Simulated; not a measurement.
**Single-point calculation of BeZn₁₁O₁₂**

The run: single-point calculation of BeZn₁₁O₁₂ (Cm, 24 atoms in the cell). Method and program: DFT, PBE, plane waves, PAW, no spin polarisation.

The structure was built on a prototype by a generator; it need not be a known phase.

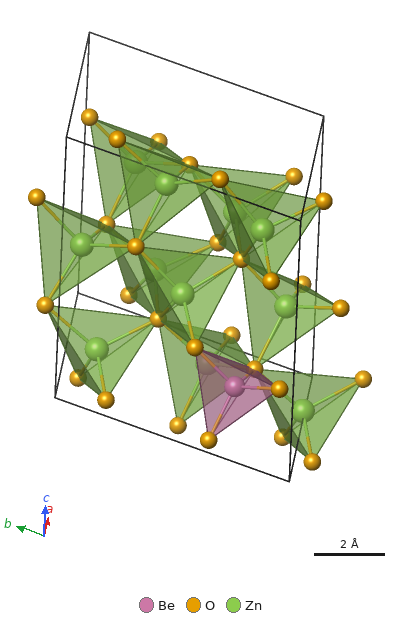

Fig. 1: The structure (polyhedral view of the cell of the calculation, seen at an oblique angle; polyhedra are completed across the faces of the cell). An atom can appear more than once, as a periodic image.

**Input file**
```yaml
crystal:
  lattice:
    - [4.831311, 2.789336, -0.000913]
    - [-0.00839, 5.591497, 5.225018]
    - [4.838227, -2.803022, 5.225026]
  atoms:
    - { symbol: Be, position: [0.0786464265, 0.2525690753, 0.2516865457] }
    - { symbol: O, position: [0.9824509186, 0.3449770304, 0.0555474355] }
    - { symbol: O, position: [0.9873891657, 0.6868512961, 0.6859071763] }
    - { symbol: O, position: [0.9824499997, 0.0564261073, 0.3440562581] }
    - { symbol: O, position: [0.4910385262, 0.5156792751, 0.8521528424] }
    - { symbol: O, position: [0.491072583, 0.8530728124, 0.5147497499] }
    - { symbol: O, position: [0.4224883333, 0.1988251764, 0.1979133248] }
    - { symbol: O, position: [0.9184144875, 0.4146867339, 0.4137725692] }
    - { symbol: O, position: [0.8958526198, 0.7772823412, 0.1046985248] }
    - { symbol: O, position: [0.895886827, 0.1055635426, 0.776393528] }
    - { symbol: O, position: [0.388942728, 0.6104167474, 0.2712701076] }
    - { symbol: O, position: [0.3972654845, 0.9371920015, 0.9362856976] }
    - { symbol: O, position: [0.3889653983, 0.2721805291, 0.6094947886] }
    - { symbol: Zn, position: [0.1622291762, 0.1715813948, 0.8448724064] }
    - { symbol: Zn, position: [0.163215119, 0.4955134874, 0.4946075702] }
    - { symbol: Zn, position: [0.1622256996, 0.8457788917, 0.1706671705] }
    - { symbol: Zn, position: [0.6786724908, 0.3294645025, 0.6555667975] }
    - { symbol: Zn, position: [0.6786565825, 0.6564603804, 0.3285726831] }
    - { symbol: Zn, position: [0.6554529661, 0.0068069316, 0.0059050154] }
    - { symbol: Zn, position: [0.0887587434, 0.577278411, 0.9210964811] }
    - { symbol: Zn, position: [0.0887708109, 0.9220157939, 0.5763578268] }
    - { symbol: Zn, position: [0.5813084391, 0.4107447681, 0.0888287564] }
    - { symbol: Zn, position: [0.5875308473, 0.7492726872, 0.7483580524] }
    - { symbol: Zn, position: [0.5813184436, 0.0897541271, 0.4098268784] }
  symmetry: { detect: false }
basis:
  ecutwfc: 420
kpoints:
  mp_grid: { grid: [5, 3, 3] }
hamiltonian:
  xc: pbe
scf:
  occupations: { method: gaussian, width: 0.02 }
output:
  forces: true
  eigenvalues: true
  stress: true
```

Hardware: 4 threads of Arm Neoverse V2, 24 GiB of memory available, shared host.

Launched with:
```bash
dft run input.yaml --threads 4 --pin off --max-ram 9216MiB --backend cpu --events-out ev --progress --plain --runs-dir out
```

**Output**
```
Engine: dft, aarch64-unknown-linux-gnu
Pseudopotentials: kind: paw
Pseudopotential: Be, paw, valence charge 2, recommended cutoff 420 eV (normal), Be.paw
Pseudopotential: O, paw, valence charge 6, recommended cutoff 420 eV (normal), O.paw
Pseudopotential: Zn, paw, valence charge 12, recommended cutoff 420 eV (normal), Zn.paw
Functional definition: PBE
  parameter kappa = 0.804
  parameter beta = 0.06672455060314922
  exchange = pbe_x(kappa = kappa, mu = beta*pi^2/3)
  correlation = pbe_c(beta = beta)
Crystal: 24 atoms, lattice volume = 282.570 Å³
Basis set: ecut = 420 eV, 5549 PW (Γ), exchange–correlation on 80×108×108 points (8 copies of the dense FFT grid, shifted against one another)
Bands: 127, of which v1, the nominal top of the filled ones, is band 103 counted from 1 (102 counted from 0)
Symmetry: 1 space group operations
k-points: 23 of 45 (time reversal used)
Non-local potential: Be, projectors of the file, l = 0: 2, l = 1: 2, l = 2: 1
Non-local potential: O, projectors of the file, l = 0: 2, l = 1: 2, l = 2: 1
Non-local potential: Zn, projectors of the file, l = 0: 2, l = 1: 2, l = 2: 3, l = 3: 1
PAW form: soft (Blöchl's): semilocal exchange-correlation on the pseudo side does not see the compensation charge
PAW one-centre angular grid: Be, 110 points (default); XC on 64 Gauss nodes
PAW one-centre angular grid: O, 110 points (default); XC on 64 Gauss nodes
PAW one-centre angular grid: Zn, 590 points (default); XC on 64 Gauss nodes
Initial density: superposition of atomic densities (neutral atoms: chi_scale 0, normalization atom), corrected by the library's trained network
Initial wavefunctions: pseudopotential atomic-orbital guess
Functional: x = pbe(κ = 0.804, μ = 0.2195149727645171), c = pbe(β = 0.06672455060314922)
SCF iter   1: F=—  HF=-43418.004090 eV  |F-HF|=—  |Δ(HF+E_count)|=         —  Δρ=1.05e-3  dr2=2.97e-3  ethr=1.77e-3  ⟨swp⟩=6.0  Hψ=10836  notcnv=0  defer=20
preconditioner: auto → Resta (q_TF=auto, 2.588 Å⁻¹)  ε∞=7.2  [insulator: Δε(μ)=1.002 eV  Ē_g=12.696 eV  σ=0.020 eV  W_gap=1.00  n_scr=84 (ndim 8)  ℏωp=31.7 eV  f_vac=0.030  D(μ)=0.00/eV (n_scr^D=0)  ε∞_Penn≈7.2]
SCF iter   2: F=—  HF=-43418.011957 eV  |F-HF|=—  |Δ(HF+E_count)|=   7.87e-3  Δρ=6.10e-4  dr2=7.39e-4  ethr=1.44e-6  ⟨swp⟩=2.8  Hψ=5920  notcnv=0  defer=380
SCF iter   3: F=—  HF=-43418.012339 eV  |F-HF|=—  |Δ(HF+E_count)|=   3.82e-4  Δρ=3.01e-4  dr2=2.97e-4  ethr=3.59e-7  ⟨swp⟩=2.0  Hψ=4600  notcnv=0  defer=219
automatic band count: iteration 3 solves 120 bands in place of 127: the levels show a gap, and the empty bands left out lie too high to hold charge; the band table lists the bands solved (type scf.n_extra_bands for more)
SCF iter   4: F=—  HF=-43418.012499 eV  |F-HF|=—  |Δ(HF+E_count)|=   1.61e-4  Δρ=9.43e-5  dr2=4.05e-5  ethr=1.44e-7  ⟨swp⟩=2.0  Hψ=4612  notcnv=0  defer=219
SCF iter   5: F=—  HF=-43418.012778 eV  |F-HF|=—  |Δ(HF+E_count)|=   2.79e-4  Δρ=5.44e-5  dr2=8.83e-6  ethr=1.97e-8  ⟨swp⟩=2.0  Hψ=4662  notcnv=0  defer=219
SCF iter   6: F=—  HF=-43418.012778 eV  |F-HF|=—  |Δ(HF+E_count)|=   4.53e-7  Δρ=2.50e-5  dr2=2.23e-6  ethr=4.28e-9  ⟨swp⟩=2.0  Hψ=4613  notcnv=0  defer=219
SCF iter   7: F=—  HF=-43418.012778 eV  |F-HF|=—  |Δ(HF+E_count)|=   6.23e-7  Δρ=7.25e-6  dr2=1.77e-7  ethr=1.08e-9  ⟨swp⟩=2.0  Hψ=4613  notcnv=0  defer=219
SCF iter   8: F=-43418.012778 eV  HF=-43418.012778 eV  |F-HF|=5.22e-8  |Δ(HF+E_count)|=   7.29e-8  Δρ=5.83e-6  dr2=7.53e-8  ethr=4.85e-11  ⟨swp⟩=8.8  Hψ=11546  notcnv=0
SCF 1 converged in 8 iterations: F = -43418.012778 eV  dr2 = 7.53e-8
  greatest PAW one-centre occupation: 0.987 electrons in one spin orbital (limit 2), on the Zn atom at site 14 (counted from 0), in its partial waves of l = 2
```

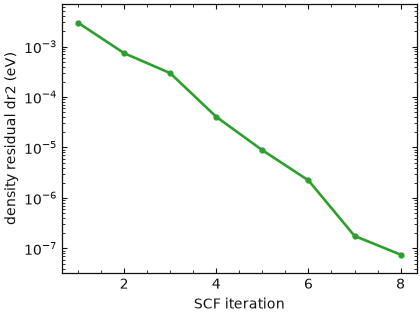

Fig. 2: Convergence of the self-consistent field: density residual dr2 against the SCF iteration. The residual falls at every step.

```
SCF converged after 8 iterations
Free energy (F): -43418.012778 eV
Harris-Foulkes:  -43418.012778 eV  (|F-HF|=5.22e-8)
Internal energy: -43418.012778 eV  (E = F + TS)
E sigma→0 (E₀):  -43418.012778 eV
Fermi energy:    7.280070 eV
--- Per-component energies (eV) ---
  E_band       = 298.256069
  E_kinetic    = 3553.226343
  E_local      = -22661.379429  (includes V_loc(G=0)·N_el)
  E_nonlocal   = 7395.731065
  E_hartree    = 9295.984195
  E_xc         = -2400.521321
  E_vxc        = -1705.428526  (∫ρ·V_xc dr)
  E_paw        = -22111.032673  (= ΣΔE_a)
  E_vpaw       = -4875.884185  (= ΣTr[D̂ρ^β])
  E_aug_tail   = 0.025322  (compensation charges beyond the density's cutoff)
  E_ewald      = -16490.046281
  E_smearing   = -0.000000  (= −TS)
  E_closure    = -0.000000  (closes the sum)
  Σ components = -43418.012778   (vs F -43418.012778, Δ=0.00e0)
--- Forces (eV/Å), atoms counted from 1 ---
  atom   1  Be     0.00786579     0.00576760     0.00456753
  atom   2  O      0.00196036    -0.01215746     0.01374256
  atom   3  O      0.00284339    -0.00010392     0.01500967
  atom   4  O     -0.00846531     0.00975089     0.01625547
  atom   5  O      0.00211279    -0.01651598     0.00447457
  atom   6  O     -0.01397094     0.00859553     0.00555167
  atom   7  O     -0.01836664    -0.01080387     0.00298343
  atom   8  O     -0.00264556    -0.00341492    -0.01714910
  atom   9  O      0.01156656    -0.00918373    -0.00593273
  atom  10  O     -0.00411187     0.01683257    -0.00445808
  atom  11  O      0.01194734    -0.00781961    -0.01283605
  atom  12  O      0.00692584     0.00440572     0.00811510
  atom  13  O     -0.00068478     0.01322602    -0.01155209
  atom  14  Zn    -0.00028950    -0.00395151    -0.01050473
  atom  15  Zn     0.00332529     0.00242736     0.00016474
  atom  16  Zn    -0.00402882     0.00108622    -0.01130179
  atom  17  Zn     0.00430674    -0.00621668     0.00153270
  atom  18  Zn    -0.00376027     0.00665364     0.00167089
  atom  19  Zn    -0.00268307    -0.00243660    -0.00709215
  atom  20  Zn    -0.00426464     0.01002393     0.00122074
  atom  21  Zn     0.00732849    -0.00814600     0.00014014
  atom  22  Zn    -0.00420128     0.00885764     0.00242329
  atom  23  Zn     0.00203628     0.00176446     0.00147441
  atom  24  Zn     0.00525173    -0.00864216     0.00143864
  max |Σ_I F_I| component: 6.12e-5 eV/Å
--- Stress (GPa, compression-positive) ---
        0.015536       0.004290       0.018342
        0.004290       0.012972       0.010658
        0.018342       0.010661      -0.024313
  P = ⅓ Tr σ = 0.0014 GPa (0.014 kbar)
--- Band table (eV; the first three rows and the last of 23) ---
  k-point 0: bands = ["-11.1105", "-10.5531", "-10.4495", "-10.4388", "-10.3843", "-10.3451", "-10.2695", "-10.2379", "-10.2137", "-10.2127", "-10.1669", "-10.1612", "0.8201", "0.9136", "0.9344", "0.9593", "0.9779", "0.9972", "1.2296", "1.2338", "1.2435", "1.3080", "1.3237", "1.3510", "1.3991", "1.4551", "1.4599", "1.4752", "1.4973", "1.5294", "1.5643", "1.5835", "1.6070", "1.6302", "1.6441", "1.7183", "1.7335", "1.7476", "1.8286", "1.8817", "1.9113", "1.9839", "2.0026", "2.0339", "2.2133", "2.2141", "2.2297", "2.2298", "2.3276", "2.3297", "2.3455", "2.3629", "2.3814", "2.3830", "2.4063", "2.4098", "2.4337", "2.4524", "2.4726", "2.4955", "2.5213", "2.5246", "2.5307", "2.5404", "2.5483", "2.5704", "2.6064", "2.7149", "2.8717", "2.9166", "3.1248", "3.1601", "3.1923", "3.2289", "3.2485", "3.5144", "3.8723", "3.8799", "4.1410", "4.1763", "4.6238", "4.7245", "4.7838", "4.9004", "4.9849", "5.0258", "5.2584", "5.2821", "5.3516", "5.4720", "5.4738", "5.5077", "5.5445", "5.5735", "5.5802", "5.6490", "5.7314", "5.7951", "6.0409", "6.0593", "6.6872", "6.7780", "6.7797", "7.7804", "11.7761", "11.7813", "12.0637", "12.1163", "12.2593", "12.5104", "12.7517", "14.0252", "14.3102", "14.3533", "14.5319", "14.7117", "14.7192", "14.9860", "15.0978", "15.1545"]
  k-point 1: bands = ["-11.0212", "-10.7519", "-10.4680", "-10.3944", "-10.3692", "-10.3147", "-10.2882", "-10.2638", "-10.2050", "-10.1755", "-10.1501", "-10.1411", "0.9423", "0.9835", "1.0248", "1.0333", "1.0880", "1.1044", "1.1804", "1.2113", "1.2513", "1.2765", "1.3164", "1.3456", "1.3479", "1.3923", "1.4245", "1.4528", "1.4597", "1.4884", "1.5030", "1.5242", "1.5682", "1.5894", "1.6270", "1.6479", "1.6895", "1.7402", "1.7916", "1.8319", "1.8733", "1.9040", "1.9597", "2.0026", "2.0455", "2.0688", "2.1529", "2.2514", "2.3018", "2.3318", "2.3430", "2.3682", "2.3742", "2.4006", "2.4436", "2.4487", "2.4609", "2.4867", "2.5064", "2.5127", "2.5272", "2.5569", "2.5623", "2.6004", "2.6459", "2.6553", "2.7183", "2.8697", "2.9752", "3.0516", "3.0919", "3.1868", "3.2628", "3.4409", "3.4913", "3.5231", "3.6910", "3.7819", "3.8591", "4.3929", "4.4872", "4.6041", "4.6924", "4.7462", "4.8095", "5.0386", "5.1229", "5.1847", "5.2804", "5.3528", "5.4052", "5.5023", "5.5296", "5.6477", "5.7456", "5.8308", "5.8982", "5.9546", "6.0419", "6.1428", "6.3072", "6.5944", "6.6808", "8.8180", "10.3638", "12.0987", "12.1845", "12.2859", "12.6349", "13.2377", "13.4296", "13.5596", "13.8359", "14.3766", "14.4473", "14.7190", "14.8398", "15.1018", "15.2057", "15.2950"]
  k-point 2: bands = ["-11.0213", "-10.7518", "-10.4683", "-10.3943", "-10.3692", "-10.3146", "-10.2883", "-10.2635", "-10.2051", "-10.1756", "-10.1502", "-10.1410", "0.9423", "0.9835", "1.0248", "1.0332", "1.0880", "1.1044", "1.1805", "1.2113", "1.2513", "1.2765", "1.3165", "1.3455", "1.3480", "1.3923", "1.4245", "1.4527", "1.4597", "1.4883", "1.5031", "1.5242", "1.5681", "1.5893", "1.6271", "1.6479", "1.6896", "1.7402", "1.7916", "1.8319", "1.8732", "1.9040", "1.9597", "2.0026", "2.0455", "2.0688", "2.1528", "2.2514", "2.3019", "2.3318", "2.3430", "2.3683", "2.3742", "2.4006", "2.4437", "2.4487", "2.4609", "2.4867", "2.5064", "2.5127", "2.5273", "2.5570", "2.5623", "2.6005", "2.6458", "2.6552", "2.7182", "2.8697", "2.9752", "3.0515", "3.0919", "3.1869", "3.2627", "3.4409", "3.4912", "3.5231", "3.6911", "3.7818", "3.8592", "4.3929", "4.4872", "4.6041", "4.6924", "4.7463", "4.8096", "5.0384", "5.1229", "5.1845", "5.2805", "5.3528", "5.4052", "5.5025", "5.5296", "5.6477", "5.7457", "5.8309", "5.8981", "5.9545", "6.0419", "6.1428", "6.3070", "6.5945", "6.6809", "8.8180", "10.3637", "12.0989", "12.1842", "12.2861", "12.6350", "13.2378", "13.4299", "13.5594", "13.8357", "14.3763", "14.4473", "14.7193", "14.8402", "15.1019", "15.2055", "15.2948"]
  k-point 22: bands = ["-10.7705", "-10.6213", "-10.5668", "-10.5292", "-10.5058", "-10.3299", "-10.2904", "-10.2427", "-10.2382", "-10.1837", "-10.1484", "-10.1369", "0.8994", "0.9183", "0.9280", "0.9615", "0.9908", "1.0006", "1.0202", "1.0844", "1.0942", "1.2894", "1.3190", "1.3363", "1.4136", "1.4460", "1.4612", "1.4660", "1.4884", "1.5003", "1.5482", "1.5701", "1.5805", "1.6387", "1.6641", "1.6868", "1.6901", "1.7315", "1.7544", "1.7914", "1.8484", "1.8928", "1.9016", "2.0069", "2.0336", "2.0528", "2.1071", "2.1521", "2.2897", "2.3377", "2.3530", "2.3600", "2.4025", "2.4067", "2.4368", "2.4536", "2.4703", "2.4763", "2.4978", "2.5210", "2.5378", "2.5486", "2.5627", "2.6205", "2.6259", "2.6837", "2.7207", "2.8258", "2.9836", "3.0372", "3.1825", "3.2714", "3.3711", "3.3763", "3.5813", "3.6001", "3.7683", "4.1103", "4.2847", "4.3190", "4.5281", "4.6494", "4.8203", "4.8371", "4.9494", "5.0728", "5.0739", "5.1228", "5.2324", "5.2432", "5.5302", "5.5388", "5.5852", "5.6961", "5.7977", "5.8657", "5.9074", "5.9574", "6.1392", "6.1779", "6.2131", "6.2321", "6.3287", "10.7089", "11.0411", "11.2657", "11.3576", "11.6729", "12.6904", "12.7192", "12.8809", "13.1513", "14.0499", "14.2372", "14.5644", "14.6966", "14.7621", "14.9855", "15.0013", "15.4257"]
```

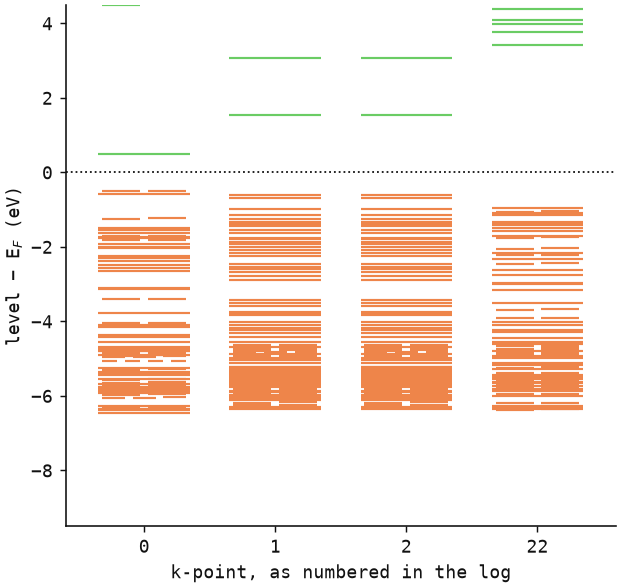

Fig. 3: Kohn–Sham levels near the Fermi level (dotted) at the few k-points that the log prints; levels within 0.02 eV of each other stand side by side. Among these points the highest filled and lowest empty levels are 1.00 eV apart, which is the gap on the mesh.

**Key numbers**

```tsv
quantity	value
outcome	converged
space group (tolerance 0.01 Å)	Cm (8)
electrons treated	206
free energy	−43418.0128 eV
Fermi energy	7.280 eV
gap on the k-point mesh	1.00 eV
pressure	0.00 GPa
largest force (length of the vector)	0.022 eV/Å
wall time	23 s (CPU time 91 s)
peak memory	1.3 GiB
```

**Notes**

Settings chosen away from the usual ones: crystal.symmetry set to {"detect": false}.
